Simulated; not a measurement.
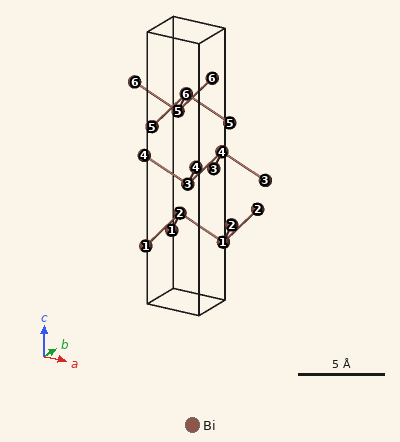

Figure 1. The input geometry (ball-and-stick view of the cell of the calculation, with the vacuum cut short, seen slightly off an axis; bonded neighbours outside the cell are drawn too; atoms are numbered from 1 in the order of the input). Near neighbours in the crystal (not all of them lie inside the picture): Bi has 3 Bi at 3.09 to 3.14 Å.

# Single-point calculation, with input and output: Bi

- system: Bi (slab, 6 atoms in the cell)
- method: DFT, PBE, dispersion d3bj, plane waves, PAW, no spin polarisation

Figures and captions count atoms from 1; the log counts them from 0 in places.

**The input**
```yaml
crystal:
  lattice:
    - [4.5331841673, 0.0, 0.0]
    - [-2.2665920836, 4.1007102461, 0.0]
    - [0.0, 0.0, 24.2054473799]
  atoms:
    - { symbol: Bi, position: [0.9851996454, 0.9703992908, 0.3072428768] }
    - { symbol: Bi, position: [0.3151027084, 0.6302054167, 0.3729638092] }
    - { symbol: Bi, position: [0.6407130164, 0.2814260327, 0.4676180268] }
    - { symbol: Bi, position: [0.9703113741, 0.9406227482, 0.5323820072] }
    - { symbol: Bi, position: [0.2959217191, 0.5918434381, 0.6270361738] }
    - { symbol: Bi, position: [0.6258247827, 0.2516495654, 0.6927571061] }
basis:
  ecutwfc: 420
kpoints:
  mp_grid: { grid: [14, 14, 1] }
hamiltonian:
  xc: pbe
  dispersion: d3bj
scf:
  occupations: { method: gaussian, width: 0.1 }
  convergence: { dr2_threshold: 1.0e-11 }
output:
  forces: true
  eigenvalues: true
efield:
  axis: 3
  dipole_correction: true
  ramp_width: 0.04
```

Launch command:
```bash
dft run input.yaml --threads 2 --pin off --max-ram 5632MiB --backend cpu --events-out ev --progress --plain --runs-dir out
```

**Output**
```
Engine: dft, aarch64-unknown-linux-gnu
Pseudopotentials: kind: paw
Pseudopotential: Bi, paw, valence charge 15, recommended cutoff 420 eV (normal), Bi.paw
Functional definition: PBE
  parameter kappa = 0.804
  parameter beta = 0.06672455060314922
  exchange = pbe_x(kappa = kappa, mu = beta*pi^2/3)
  correlation = pbe_c(beta = beta)
Crystal: 6 atoms, lattice volume = 449.962 Å³
Basis set: ecut = 420 eV, 8831 PW (Γ), exchange–correlation on 64×64×324 points (8 copies of the dense FFT grid, shifted against one another)
Bands: 54, of which v1, the nominal top of the filled ones, is band 45 counted from 1 (44 counted from 0)
Symmetry: 2 space group operations
k-points: 57 of 196 (time reversal used)
Non-local potential: Bi, projectors of the file, l = 0: 2, l = 1: 2, l = 2: 2, l = 3: 2
PAW form: soft (Blöchl's): semilocal exchange-correlation on the pseudo side does not see the compensation charge
PAW one-centre angular grid: Bi, 590 points (default); XC on 64 Gauss nodes
Initial density: superposition of atomic densities (neutral atoms: chi_scale 0, normalization atom), corrected by the library's trained network
Initial wavefunctions: pseudopotential atomic-orbital guess
Functional: x = pbe(κ = 0.804, μ = 0.2195149727645171), c = pbe(β = 0.06672455060314922)
SCF iter   1: F=—  HF=-74380.919498 eV  |F-HF|=—  |Δ(HF+E_count)|=         —  Δρ=1.29e-3  dr2=4.19e-2  ethr=1.77e-3  p=0.000 e·Å  D=1.24e-8 V/Å  ΔV_dip=-0.00 eV  dr2_dipole=1.69e-8  V_vac-E_F(+/−)=4.28/4.28 eV  ⟨swp⟩=8.7  Hψ=13320  notcnv=0
efield: sawtooth ramp at fractional position 0.9800 (placed from the atoms, in the widest stretch of the axis that holds none; the zero of the levels goes with the place), width 0.0400; the density the first Hamiltonian is built on has a dipole p = 0.000 e·Å; the dipole correction subtracts the counter field D = 1.24e-8 V/Å, which shifts the + side's vacuum level by -0.00 eV against the − side's; the planar-averaged density in the ramp window peaks in size at 3.4e-5 e/Å³
preconditioner: auto → LDOS  [metal: Δε(μ)=0.057 eV  Ē_g=19.277 eV  σ=0.100 eV  W_gap=0.31  n_scr=82 (ndim 8)  ℏωp=16.6 eV  f_vac=0.480  D(μ)=0.94/eV (n_scr^D=4)  β→1.0]
SCF iter   2: F=—  HF=-74380.932483 eV  |F-HF|=—  |Δ(HF+E_count)|=   1.30e-2  Δρ=1.73e-3  dr2=1.66e-1  ethr=4.65e-5  p=-0.000 e·Å  D=-1.37e-5 V/Å  ΔV_dip=0.00 eV  dr2_dipole=3.75e-7  V_vac-E_F(+/−)=4.11/4.11 eV  ⟨swp⟩=2.0  Hψ=6503  notcnv=0  defer=165
SCF iter   3: F=—  HF=-74380.917730 eV  |F-HF|=—  |Δ(HF+E_count)|=   1.48e-2  Δρ=5.12e-4  dr2=1.38e-2  ethr=4.65e-5  p=0.000 e·Å  D=3.74e-6 V/Å  ΔV_dip=-0.00 eV  dr2_dipole=7.09e-9  V_vac-E_F(+/−)=4.20/4.20 eV  ⟨swp⟩=2.1  Hψ=5473  notcnv=0  defer=165
SCF iter   4: F=—  HF=-74380.916481 eV  |F-HF|=—  |Δ(HF+E_count)|=   1.25e-3  Δρ=1.13e-4  dr2=1.27e-4  ethr=1.54e-5  p=0.000 e·Å  D=6.35e-6 V/Å  ΔV_dip=-0.00 eV  dr2_dipole=2.03e-8  V_vac-E_F(+/−)=4.17/4.17 eV  ⟨swp⟩=1.9  Hψ=3123  notcnv=0  defer=165
SCF iter   5: F=—  HF=-74380.916476 eV  |F-HF|=—  |Δ(HF+E_count)|=   5.12e-6  Δρ=2.74e-5  dr2=5.36e-6  ethr=1.41e-7  p=-0.000 e·Å  D=-3.22e-6 V/Å  ΔV_dip=0.00 eV  dr2_dipole=1.30e-8  V_vac-E_F(+/−)=4.17/4.17 eV  ⟨swp⟩=2.0  Hψ=5403  notcnv=0  defer=165
SCF iter   6: F=—  HF=-74380.916775 eV  |F-HF|=—  |Δ(HF+E_count)|=   2.99e-4  Δρ=1.06e-5  dr2=1.43e-6  ethr=5.96e-9  p=0.000 e·Å  D=3.60e-6 V/Å  ΔV_dip=-0.00 eV  dr2_dipole=1.34e-8  V_vac-E_F(+/−)=4.17/4.17 eV  ⟨swp⟩=2.0  Hψ=5649  notcnv=0  defer=43
SCF iter   7: F=—  HF=-74380.916775 eV  |F-HF|=—  |Δ(HF+E_count)|=   1.14e-7  Δρ=2.17e-6  dr2=2.11e-8  ethr=1.59e-9  p=-0.000 e·Å  D=-1.39e-6 V/Å  ΔV_dip=0.00 eV  dr2_dipole=1.55e-9  V_vac-E_F(+/−)=4.17/4.17 eV  ⟨swp⟩=2.2  Hψ=4820  notcnv=0  defer=43
SCF iter   8: F=—  HF=-74380.916775 eV  |F-HF|=—  |Δ(HF+E_count)|=   8.37e-8  Δρ=6.91e-7  dr2=6.84e-9  ethr=2.35e-11  p=0.000 e·Å  D=1.66e-6 V/Å  ΔV_dip=-0.00 eV  dr2_dipole=2.03e-9  V_vac-E_F(+/−)=4.17/4.17 eV  ⟨swp⟩=3.0  Hψ=6237  notcnv=0  defer=43
SCF iter   9: F=—  HF=-74380.916775 eV  |F-HF|=—  |Δ(HF+E_count)|=   3.54e-9  Δρ=2.81e-7  dr2=1.82e-9  ethr=7.60e-12  p=-0.000 e·Å  D=-8.57e-7 V/Å  ΔV_dip=0.00 eV  dr2_dipole=3.92e-10  V_vac-E_F(+/−)=4.17/4.17 eV  ⟨swp⟩=2.1  Hψ=3636  notcnv=0  defer=43
SCF iter  10: F=—  HF=-74380.916775 eV  |F-HF|=—  |Δ(HF+E_count)|=  1.31e-10  Δρ=9.02e-8  dr2=8.06e-11  ethr=2.02e-12  p=-0.000 e·Å  D=-1.80e-8 V/Å  ΔV_dip=0.00 eV  dr2_dipole=4.36e-12  V_vac-E_F(+/−)=4.17/4.17 eV  ⟨swp⟩=2.0  Hψ=3361  notcnv=0  defer=43
SCF iter  11: F=—  HF=-74380.916775 eV  |F-HF|=—  |Δ(HF+E_count)|=  4.37e-11  Δρ=3.19e-8  dr2=2.10e-11  ethr=1.00e-12  p=0.000 e·Å  D=5.14e-9 V/Å  ΔV_dip=-0.00 eV  dr2_dipole=4.98e-12  V_vac-E_F(+/−)=4.17/4.17 eV  ⟨swp⟩=15.6  Hψ=18803  notcnv=0
SCF iter  12: F=-74380.916775 eV  HF=-74380.916775 eV  |F-HF|=4.37e-11  |Δ(HF+E_count)|=  1.46e-11  Δρ=1.55e-8  dr2=2.05e-12  ethr=1.00e-12  p=-0.000 e·Å  D=-1.40e-8 V/Å  ΔV_dip=0.00 eV  dr2_dipole=3.94e-13  V_vac-E_F(+/−)=4.17/4.17 eV  ⟨swp⟩=6.2  Hψ=14323  notcnv=0
SCF 1 converged in 12 iterations: F = -74380.916775 eV  dr2 = 2.05e-12
  greatest PAW one-centre occupation: 0.987 electrons in one spin orbital (limit 2), on the Bi atom at site 1 (counted from 0), in its partial waves of l = 2
```

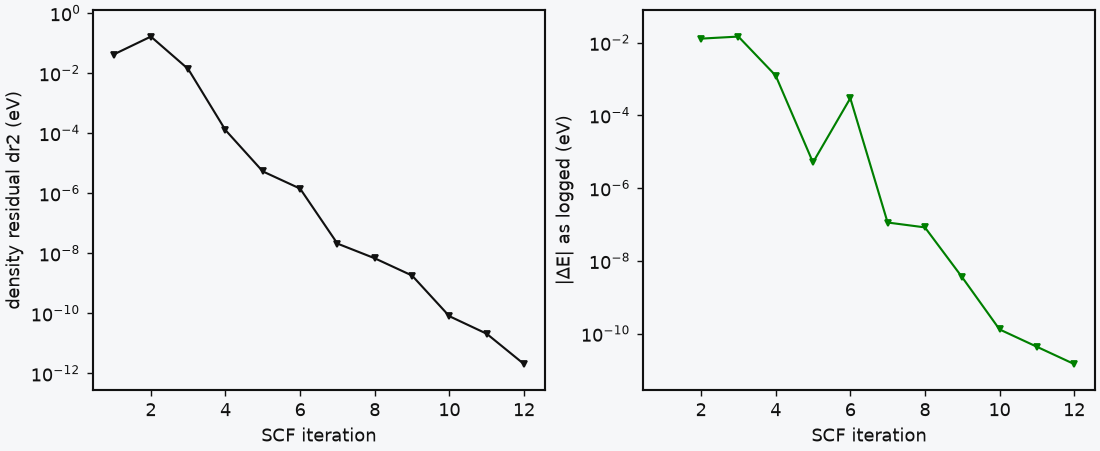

Figure 2. Convergence of the self-consistent field: density residual dr2 and size of the energy change against the SCF iteration. The residual comes down, with one marked jump up, by a factor of about 4, at step 2.

```
SCF converged after 12 iterations
Free energy (F): -74380.916775 eV
Harris-Foulkes:  -74380.916775 eV  (|F-HF|=4.37e-11)
Internal energy: -74380.911498 eV  (E = F + TS)
E sigma→0 (E₀):  -74380.914137 eV
Entropy (-TS):   -0.005277 eV (-0.880 meV/atom)
Fermi energy:    2.319274 eV
Dipole field:    D = 0.000001 V/Å  (p = 0.000001 e·Å, saw-weighted, corrected)
Work function:   Φ+ = 4.1708 eV   Φ− = 4.1709 eV
Levels:          The Fermi level and band energies are counted from a zero that moves with the ramp; work functions are not
--- Per-component energies (eV) ---
  E_band       = -1306.618554
  E_kinetic    = 1811.059005
  E_local      = -54171.512340  (includes V_loc(G=0)·N_el)
  E_nonlocal   = 3356.235959
  E_hartree    = 25137.695750
  E_xc         = -904.077990
  E_vxc        = -860.666976  (∫ρ·V_xc dr)
  E_paw        = -63979.619414  (= ΣΔE_a)
  E_vpaw       = -1717.122965  (= ΣTr[D̂ρ^β])
  E_aug_tail   = -0.002619  (compensation charges beyond the density's cutoff)
  E_efield     = 0.000000  (sawtooth field / dipole correction)
  E_vefield    = -0.000000  (∫n·V_field dr)
  E_ewald      = 14371.396780
  E_disp       = -2.086630  (pairwise vdW)
  E_smearing   = -0.005277  (= −TS)
  E_closure    = 0.000000  (closes the sum)
  Σ components = -74380.916775   (vs F -74380.916775, Δ=0.00e0)
--- Forces (eV/Å), atoms counted from 1 ---
  atom   1  Bi    -0.00000000    -0.00066620    -0.01052172
  atom   2  Bi    -0.00000000    -0.00302989     0.00212637
  atom   3  Bi     0.00000000     0.00110187     0.00906321
  atom   4  Bi    -0.00000000    -0.00110171    -0.00906485
  atom   5  Bi     0.00000000     0.00302983    -0.00212508
  atom   6  Bi     0.00000000     0.00066610     0.01052207
  max |Σ_I F_I| component: 1.04e-8 eV/Å
--- Band table (eV; the first three rows and the last of 57) ---
  k-point 0: bands = ["-20.5047", "-20.4916", "-20.4425", "-20.4303", "-20.4198", "-20.4051", "-20.3782", "-20.3678", "-20.3481", "-20.3379", "-20.3313", "-20.3298", "-20.3225", "-20.3080", "-20.2965", "-20.2292", "-20.2183", "-20.2162", "-20.1760", "-20.1759", "-20.1736", "-20.1719", "-20.1672", "-20.1655", "-20.1532", "-20.1424", "-20.0973", "-20.0840", "-20.0827", "-20.0701", "-10.3684", "-9.8970", "-9.4207", "-7.0401", "-6.1837", "-5.4325", "0.9607", "1.2890", "1.2976", "1.3116", "1.3301", "1.5802", "1.5872", "1.7697", "1.9823", "1.9934", "3.2702", "3.3267", "3.4215", "4.1613", "4.2312", "4.2467", "5.0125", "5.0235"]
  k-point 1: bands = ["-20.5043", "-20.4880", "-20.4422", "-20.4274", "-20.4197", "-20.4031", "-20.3775", "-20.3655", "-20.3474", "-20.3362", "-20.3313", "-20.3280", "-20.3210", "-20.3066", "-20.2961", "-20.2311", "-20.2200", "-20.2163", "-20.1775", "-20.1772", "-20.1751", "-20.1739", "-20.1673", "-20.1654", "-20.1554", "-20.1426", "-20.1005", "-20.0863", "-20.0842", "-20.0703", "-10.3295", "-9.8609", "-9.3886", "-7.0452", "-6.2194", "-5.5122", "0.5170", "0.7889", "0.9273", "1.1627", "1.5124", "1.5358", "1.7824", "1.9529", "2.2795", "2.3653", "2.6749", "3.5126", "3.5752", "4.1270", "4.3322", "4.7774", "4.8599", "5.1084"]
  k-point 2: bands = ["-20.5032", "-20.4776", "-20.4415", "-20.4195", "-20.4190", "-20.3974", "-20.3759", "-20.3587", "-20.3441", "-20.3329", "-20.3305", "-20.3227", "-20.3164", "-20.3027", "-20.2945", "-20.2371", "-20.2248", "-20.2162", "-20.1828", "-20.1810", "-20.1794", "-20.1794", "-20.1685", "-20.1652", "-20.1608", "-20.1430", "-20.1095", "-20.0968", "-20.0847", "-20.0708", "-10.2135", "-9.7540", "-9.2946", "-7.0669", "-6.3294", "-5.7377", "-0.2174", "0.2687", "0.6903", "0.8499", "1.3111", "1.4966", "1.7319", "1.7701", "2.2421", "2.6713", "3.2712", "3.5010", "3.7255", "4.3035", "4.5528", "5.0009", "5.3279", "5.3378"]
  k-point 56: bands = ["-20.4724", "-20.4308", "-20.4249", "-20.3884", "-20.3546", "-20.3491", "-20.3405", "-20.3323", "-20.3159", "-20.3079", "-20.3043", "-20.2999", "-20.2932", "-20.2815", "-20.2807", "-20.2744", "-20.2625", "-20.2330", "-20.2204", "-20.2184", "-20.2110", "-20.2069", "-20.2054", "-20.1802", "-20.1796", "-20.1661", "-20.1569", "-20.1356", "-20.1025", "-20.0992", "-8.9422", "-8.6407", "-8.4053", "-7.6533", "-7.4352", "-7.3329", "-1.4911", "-1.1726", "-0.7154", "-0.5322", "-0.1260", "0.5446", "0.8737", "1.0783", "1.6099", "3.4059", "3.5719", "3.7427", "4.5975", "4.9616", "5.2555", "6.0394", "6.5294", "6.8732"]
```

**Key numbers**

- outcome: converged
- electrons treated: 90
- free energy: −74380.9168 eV
- Fermi energy: 2.319 eV
- gap on the k-point mesh: none (metallic)
- largest force (length of the vector): 0.011 eV/Å
- hardware: 2 threads of Arm Neoverse V1, 24 GiB of memory available, shared host
- wall time: 1.7 min (CPU time 3.4 min)
- peak memory: 1.2 GiB

**Notes**

Settings chosen away from the usual ones: scf.convergence.dr2_threshold set to 1e-11; kpoints.mp_grid.grid set to [14, 14, 1] (from [9, 9, 1]). Spin–orbit coupling is left out, which matters for Bi.
